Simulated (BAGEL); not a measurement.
**One shape, several levels: doublet CH6BFP**

We compute a comparison of 4 runs (UHF/3-21G, ROHF/6-31G*, UHF/6-31G*, ROHF/def2-SVP) of doublet CH6BFP. 

The results are computed with BAGEL 1.2.2.

### 1 The structure to begin with

The species is CH6BFP (10 atoms), meant as a doublet with charge 0. As SMILES of the parent species, `C[BH-](F)P`. The coordinates come from a GFN2-xTB relaxation. This is one conformer, not always the lowest. That shape belongs to the parent species and isn't relaxed for this state.

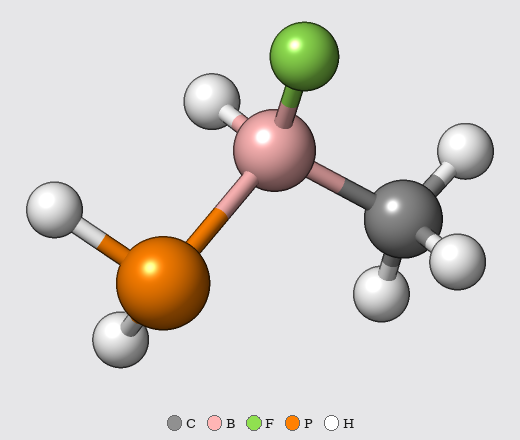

Viewed from a chosen angle; carbon grey, boron pink, fluorine green, phosphorus orange, hydrogen white.

### 2 The energy at UHF/3-21G (density fitting with qzvpp-jkfit) (run 1)

input.json

```json
{ "bagel" : [

{
  "title" : "molecule",
  "basis" : "3-21g",
  "df_basis" : "qzvpp-jkfit",
  "angstrom" : "true",
  "geometry" : [
    { "atom" : "C", "xyz" : [      -0.321450,       1.296220,       0.205250 ] },
    { "atom" : "B", "xyz" : [      -0.129230,      -0.297960,       0.514880 ] },
    { "atom" : "F", "xyz" : [       0.467240,      -0.493980,       1.794900 ] },
    { "atom" : "P", "xyz" : [       1.145940,      -1.093890,      -0.874400 ] },
    { "atom" : "H", "xyz" : [      -0.999480,       1.759860,       0.925650 ] },
    { "atom" : "H", "xyz" : [      -0.738230,       1.461120,      -0.790340 ] },
    { "atom" : "H", "xyz" : [       0.625120,       1.835740,       0.256900 ] },
    { "atom" : "H", "xyz" : [      -1.164760,      -0.928070,       0.466700 ] },
    { "atom" : "H", "xyz" : [       0.229400,      -1.115690,      -1.912820 ] },
    { "atom" : "H", "xyz" : [       0.885460,      -2.423360,      -0.586720 ] }
  ]
},

{
  "title" : "uhf",
  "charge" : 0,
  "nopen" : 1
},

{
  "title" : "print",
  "file" : "orbitals.molden",
  "orbitals" : "true"
}

]}
```

On the command line:

```bash
$ BAGEL_NUM_THREADS=1 BAGEL input.json > input.out
```

The program printed:

```text
* using 1 threads per process

  ===============================================================
  ===============================================================

  *** Geometry ***

  { "atom" : "C", "xyz" : [     -0.607452,      2.449501,      0.387866 ] },
  { "atom" : "B", "xyz" : [     -0.244209,     -0.563063,      0.972982 ] },
  { "atom" : "F", "xyz" : [      0.882956,     -0.933487,      3.391869 ] },
  { "atom" : "P", "xyz" : [      2.165513,     -2.067153,     -1.652377 ] },
  { "atom" : "H", "xyz" : [     -1.888743,      3.325653,      1.749225 ] },
  { "atom" : "H", "xyz" : [     -1.395053,      2.761117,     -1.493526 ] },
  { "atom" : "H", "xyz" : [      1.181306,      3.469046,      0.485471 ] },
  { "atom" : "H", "xyz" : [     -2.201077,     -1.753798,      0.881935 ] },
  { "atom" : "H", "xyz" : [      0.433503,     -2.108349,     -3.614706 ] },
  { "atom" : "H", "xyz" : [      1.673277,     -4.579487,     -1.108740 ] },

  Number of auxiliary basis functions:      463

  Since a DF basis is specified, we compute 2- and 3-index integrals:
    o Being stored without compression. Storage requirement is 0.010 GB

  Number of basis functions:       52
  Number of electrons      :       41

    * METHOD: MOLECULE                             0.16

  *** Open-shell HF ***

  === Nuclear Repulsion ===
   151.9589344684

      * DIIS with orbital gradients will be used.

  === UHF iteration (3-21g) ===
      0       -503.40944909          0.04744247           0.05
      1       -503.52016769          0.02494702           0.04
      2       -503.54286862          0.01452555           0.04
      3       -503.55260905          0.00135305           0.04
      4       -503.55314044          0.00067123           0.05
      5       -503.55328521          0.00031599           0.04
      6       -503.55337418          0.00010662           0.04
      7       -503.55338905          0.00005316           0.04
      8       -503.55339418          0.00001784           0.04
      9       -503.55339468          0.00000693           0.04
     10       -503.55339476          0.00000276           0.04
     11       -503.55339477          0.00000107           0.04
     12       -503.55339478          0.00000045           0.04
     13       -503.55339478          0.00000026           0.04
     14       -503.55339478          0.00000014           0.04
     15       -503.55339478          0.00000008           0.04
     16       -503.55339478          0.00000004           0.04
     17       -503.55339478          0.00000002           0.04
     18       -503.55339478          0.00000001           0.04
     19       -503.55339478          0.00000001           0.04
    * SCF iteration converged.

    * S^2 (UHF) is 0.7623

    * Permanent dipole moment:
           (   -0.435136,     0.671923,     1.559369) a.u.

    * METHOD: UHF                                  0.93

    * METHOD: PRINT                                0.00

  ===============================================================
```

Wall time 1.2 s (1 thread of Intel Xeon 6975P-C (Granite Rapids), shared host).

### 3 A single-point energy at ROHF/6-31G(d) (density fitting with qzvpp-jkfit, spherical functions) (run 2)

job.json

```json
{ "bagel" : [

{
  "title" : "molecule",
  "basis" : "6-31gs.json",
  "df_basis" : "qzvpp-jkfit",
  "angstrom" : "true",
  "geometry" : [
    { "atom" : "C", "xyz" : [   -0.321450,    1.296220,    0.205250 ] },
    { "atom" : "B", "xyz" : [   -0.129230,   -0.297960,    0.514880 ] },
    { "atom" : "F", "xyz" : [    0.467240,   -0.493980,    1.794900 ] },
    { "atom" : "P", "xyz" : [    1.145940,   -1.093890,   -0.874400 ] },
    { "atom" : "H", "xyz" : [   -0.999480,    1.759860,    0.925650 ] },
    { "atom" : "H", "xyz" : [   -0.738230,    1.461120,   -0.790340 ] },
    { "atom" : "H", "xyz" : [    0.625120,    1.835740,    0.256900 ] },
    { "atom" : "H", "xyz" : [   -1.164760,   -0.928070,    0.466700 ] },
    { "atom" : "H", "xyz" : [    0.229400,   -1.115690,   -1.912820 ] },
    { "atom" : "H", "xyz" : [    0.885460,   -2.423360,   -0.586720 ] }
  ]
},
{ "title" : "rohf", "nopen" : 1 },
{ "title" : "print", "file" : "orbitals.molden", "orbitals" : "true" }

]}
```

The basis set 6-31G* is read from a file made from the Basis Set Exchange's data (not shown).

On the command line:

```bash
$ BAGEL_NUM_THREADS=1 BAGEL job.json > job.out
```

The program printed:

```text
* using 1 threads per process

  ===============================================================
  ===============================================================

  *** Geometry ***

  { "atom" : "C", "xyz" : [     -0.607452,      2.449501,      0.387866 ] },
  { "atom" : "B", "xyz" : [     -0.244209,     -0.563063,      0.972982 ] },
  { "atom" : "F", "xyz" : [      0.882956,     -0.933487,      3.391869 ] },
  { "atom" : "P", "xyz" : [      2.165513,     -2.067153,     -1.652377 ] },
  { "atom" : "H", "xyz" : [     -1.888743,      3.325653,      1.749225 ] },
  { "atom" : "H", "xyz" : [     -1.395053,      2.761117,     -1.493526 ] },
  { "atom" : "H", "xyz" : [      1.181306,      3.469046,      0.485471 ] },
  { "atom" : "H", "xyz" : [     -2.201077,     -1.753798,      0.881935 ] },
  { "atom" : "H", "xyz" : [      0.433503,     -2.108349,     -3.614706 ] },
  { "atom" : "H", "xyz" : [      1.673277,     -4.579487,     -1.108740 ] },

  Number of auxiliary basis functions:      463

  Since a DF basis is specified, we compute 2- and 3-index integrals:
    o Being stored without compression. Storage requirement is 0.019 GB

  Number of basis functions:       72
  Number of electrons      :       41

    * METHOD: MOLECULE                             0.15

  *** Open-shell HF ***

  === Nuclear Repulsion ===
   151.9589344684

      * DIIS with orbital gradients will be used.

  === ROHF iteration (6-31gs.json) ===
      0       -505.96636374          0.04004823           0.07
      1       -506.10768155          0.02198137           0.07
      2       -506.14263258          0.01305629           0.07
      3       -506.15971758          0.00154620           0.07
      4       -506.16064703          0.00079538           0.07
      5       -506.16096841          0.00038006           0.07
      6       -506.16110471          0.00010372           0.07
      7       -506.16114731          0.00003960           0.07
      8       -506.16115422          0.00001537           0.07
      9       -506.16115498          0.00000784           0.07
     10       -506.16115472          0.00000562           0.06
     11       -506.16115506          0.00000447           0.06
     12       -506.16115534          0.00000294           0.07
     13       -506.16115534          0.00000159           0.12
     14       -506.16115499          0.00000072           0.07
     15       -506.16115461          0.00000035           0.07
     16       -506.16115441          0.00000015           0.07
     17       -506.16115439          0.00000006           0.07
     18       -506.16115438          0.00000004           0.07
     19       -506.16115438          0.00000002           0.07
     20       -506.16115438          0.00000001           0.06
     21       -506.16115438          0.00000001           0.06
     22       -506.16115438          0.00000001           0.07
    * SCF iteration converged.

    * S^2 (ROHF) is 0.7500

    * Permanent dipole moment:
           (   -0.557526,     0.620954,     1.539232) a.u.

    * METHOD: ROHF                                 1.74

    * METHOD: PRINT                                0.01

  ===============================================================
```

It took 2 s on 1 thread of Intel Xeon 6975P-C (Granite Rapids), shared host; peak memory 0.1 GiB.

### 4 The energy at UHF/6-31G(d) (density fitting with qzvpp-jkfit, spherical functions) (run 3)

hf.json

```json
{ "bagel" : [

{
  "title" : "molecule",
  "basis" : "6-31gs.json",
  "df_basis" : "qzvpp-jkfit",
  "angstrom" : true,
  "geometry" : [
    { "atom" : "C", "xyz" : [   -0.321450,    1.296220,    0.205250 ] },
    { "atom" : "B", "xyz" : [   -0.129230,   -0.297960,    0.514880 ] },
    { "atom" : "F", "xyz" : [    0.467240,   -0.493980,    1.794900 ] },
    { "atom" : "P", "xyz" : [    1.145940,   -1.093890,   -0.874400 ] },
    { "atom" : "H", "xyz" : [   -0.999480,    1.759860,    0.925650 ] },
    { "atom" : "H", "xyz" : [   -0.738230,    1.461120,   -0.790340 ] },
    { "atom" : "H", "xyz" : [    0.625120,    1.835740,    0.256900 ] },
    { "atom" : "H", "xyz" : [   -1.164760,   -0.928070,    0.466700 ] },
    { "atom" : "H", "xyz" : [    0.229400,   -1.115690,   -1.912820 ] },
    { "atom" : "H", "xyz" : [    0.885460,   -2.423360,   -0.586720 ] }
  ]
},
{
  "title" : "uhf",
  "charge" : 0,
  "nopen" : 1
},
{
  "title" : "print",
  "file" : "orbitals.molden",
  "orbitals" : true
}

]}
```

The basis set 6-31G* is read from a file made from the Basis Set Exchange's data (not shown).

On the command line:

```bash
$ BAGEL_NUM_THREADS=1 BAGEL hf.json > hf.out
```

The program printed:

```text
* using 1 threads per process

  ===============================================================
  ===============================================================

  *** Geometry ***

  { "atom" : "C", "xyz" : [     -0.607452,      2.449501,      0.387866 ] },
  { "atom" : "B", "xyz" : [     -0.244209,     -0.563063,      0.972982 ] },
  { "atom" : "F", "xyz" : [      0.882956,     -0.933487,      3.391869 ] },
  { "atom" : "P", "xyz" : [      2.165513,     -2.067153,     -1.652377 ] },
  { "atom" : "H", "xyz" : [     -1.888743,      3.325653,      1.749225 ] },
  { "atom" : "H", "xyz" : [     -1.395053,      2.761117,     -1.493526 ] },
  { "atom" : "H", "xyz" : [      1.181306,      3.469046,      0.485471 ] },
  { "atom" : "H", "xyz" : [     -2.201077,     -1.753798,      0.881935 ] },
  { "atom" : "H", "xyz" : [      0.433503,     -2.108349,     -3.614706 ] },
  { "atom" : "H", "xyz" : [      1.673277,     -4.579487,     -1.108740 ] },

  Number of auxiliary basis functions:      463

  Since a DF basis is specified, we compute 2- and 3-index integrals:
    o Being stored without compression. Storage requirement is 0.019 GB

  Number of basis functions:       72
  Number of electrons      :       41

    * METHOD: MOLECULE                             0.15

  *** Open-shell HF ***

  === Nuclear Repulsion ===
   151.9589344684

      * DIIS with orbital gradients will be used.

  === UHF iteration (6-31gs.json) ===
      0       -505.96636374          0.04004823           0.07
      1       -506.11272481          0.02193802           0.07
      2       -506.14834830          0.01300131           0.06
      3       -506.16516373          0.00145695           0.06
      4       -506.16616784          0.00073529           0.12
      5       -506.16648355          0.00038647           0.08
      6       -506.16672793          0.00019288           0.07
      7       -506.16679872          0.00011983           0.08
      8       -506.16682776          0.00007271           0.07
      9       -506.16684077          0.00003852           0.07
     10       -506.16684374          0.00002146           0.06
     11       -506.16684447          0.00001226           0.07
     12       -506.16684481          0.00000595           0.07
     13       -506.16684490          0.00000278           0.07
     14       -506.16684491          0.00000145           0.06
     15       -506.16684492          0.00000094           0.06
     16       -506.16684492          0.00000070           0.06
     17       -506.16684492          0.00000045           0.06
     18       -506.16684492          0.00000030           0.06
     19       -506.16684492          0.00000021           0.06
     20       -506.16684492          0.00000014           0.06
     21       -506.16684492          0.00000008           0.10
     22       -506.16684492          0.00000004           0.09
     23       -506.16684492          0.00000002           0.07
     24       -506.16684492          0.00000001           0.08
     25       -506.16684492          0.00000001           0.08
    * SCF iteration converged.

    * S^2 (UHF) is 0.7739

    * Permanent dipole moment:
           (   -0.506415,     0.607612,     1.506116) a.u.

    * METHOD: UHF                                  1.99

    * METHOD: PRINT                                0.01

  ===============================================================
```

Wall time 2.3 s (1 thread of Intel Xeon 6975P-C (Granite Rapids), shared host); peak memory 0.1 GiB.

### 5 A single-point energy at ROHF/def2-SVP (density fitting with qzvpp-jkfit) (run 4)

hf.json, as its differences from that of step 4:

```diff
@@ -4,3 +4,3 @@
   "title" : "molecule",
-  "basis" : "6-31gs.json",
+  "basis" : "svp",
   "df_basis" : "qzvpp-jkfit",
@@ -21,4 +21,3 @@
 {
-  "title" : "uhf",
-  "charge" : 0,
+  "title" : "rohf",
   "nopen" : 1
```

On the command line:

```bash
$ BAGEL_NUM_THREADS=1 BAGEL hf.json > hf.out
```

The program printed:

```text
* using 1 threads per process

  ===============================================================
  ===============================================================

  *** Geometry ***

  { "atom" : "C", "xyz" : [     -0.607452,      2.449501,      0.387866 ] },
  { "atom" : "B", "xyz" : [     -0.244209,     -0.563063,      0.972982 ] },
  { "atom" : "F", "xyz" : [      0.882956,     -0.933487,      3.391869 ] },
  { "atom" : "P", "xyz" : [      2.165513,     -2.067153,     -1.652377 ] },
  { "atom" : "H", "xyz" : [     -1.888743,      3.325653,      1.749225 ] },
  { "atom" : "H", "xyz" : [     -1.395053,      2.761117,     -1.493526 ] },
  { "atom" : "H", "xyz" : [      1.181306,      3.469046,      0.485471 ] },
  { "atom" : "H", "xyz" : [     -2.201077,     -1.753798,      0.881935 ] },
  { "atom" : "H", "xyz" : [      0.433503,     -2.108349,     -3.614706 ] },
  { "atom" : "H", "xyz" : [      1.673277,     -4.579487,     -1.108740 ] },

  Number of auxiliary basis functions:      463

  Since a DF basis is specified, we compute 2- and 3-index integrals:
    o Being stored without compression. Storage requirement is 0.030 GB

  Number of basis functions:       90
  Number of electrons      :       41

    * METHOD: MOLECULE                             0.16

  *** Open-shell HF ***

  === Nuclear Repulsion ===
   151.9589344684

      * DIIS with orbital gradients will be used.

  === ROHF iteration (svp) ===
      0       -505.70058121          0.03714559           0.11
      1       -505.88712017          0.02045530           0.09
      2       -505.93396125          0.01134142           0.12
      3       -505.95484195          0.00148548           0.09
      4       -505.95584643          0.00078405           0.14
      5       -505.95623252          0.00032389           0.10
      6       -505.95639797          0.00012212           0.10
      7       -505.95644235          0.00006957           0.10
      8       -505.95645288          0.00005120           0.10
      9       -505.95646429          0.00003910           0.10
     10       -505.95647075          0.00002388           0.10
     11       -505.95647131          0.00001068           0.10
     12       -505.95646371          0.00000442           0.10
     13       -505.95645992          0.00000219           0.10
     14       -505.95645861          0.00000086           0.09
     15       -505.95645875          0.00000044           0.10
     16       -505.95645869          0.00000021           0.10
     17       -505.95645868          0.00000010           0.10
     18       -505.95645866          0.00000008           0.10
     19       -505.95645866          0.00000005           0.10
     20       -505.95645866          0.00000003           0.15
     21       -505.95645865          0.00000002           0.11
     22       -505.95645865          0.00000001           0.10
    * SCF iteration converged.

    * S^2 (ROHF) is 0.7500

    * Permanent dipole moment:
           (   -0.546569,     0.632744,     1.605083) a.u.

    * METHOD: ROHF                                 2.50

    * METHOD: PRINT                                0.01

  ===============================================================
```

It took 2.8 s on 1 thread of Intel Xeon 6975P-C (Granite Rapids), shared host; peak memory 0.12 GiB.

### 6 The series

| run | level | energy (Eh) | dipole moment (D) | ⟨S²⟩ | wall time |
| --- | --- | --- | --- | --- | --- |
| 1 | UHF/3-21G (density fitting with qzvpp-jkfit) | -503.553395 | 4.46 | 0.762 | 1.2 s |
| 2 | ROHF/6-31G* (density fitting with qzvpp-jkfit, spherical functions) | -506.161154 | 4.45 | 0.750 | 2 s |
| 3 | UHF/6-31G* (density fitting with qzvpp-jkfit, spherical functions) | -506.166845 | 4.32 | 0.774 | 2.3 s |
| 4 | ROHF/def2-SVP (density fitting with qzvpp-jkfit) | -505.956459 | 4.60 | 0.750 | 2.8 s |

### 7 Results

| quantity | value |
| --- | --- |
| run 4: total energy | -505.95646 Eh |
| run 4: dipole moment | 4.60 D |
| run 4: ⟨S²⟩ | 0.750 |

In words: The dipole moment (its size) runs from 4.32 D (UHF/6-31G*) to 4.60 D (ROHF/def2-SVP). The two ends differ in method and basis. All runs together took 8.4 s, the longest 2.8 s.
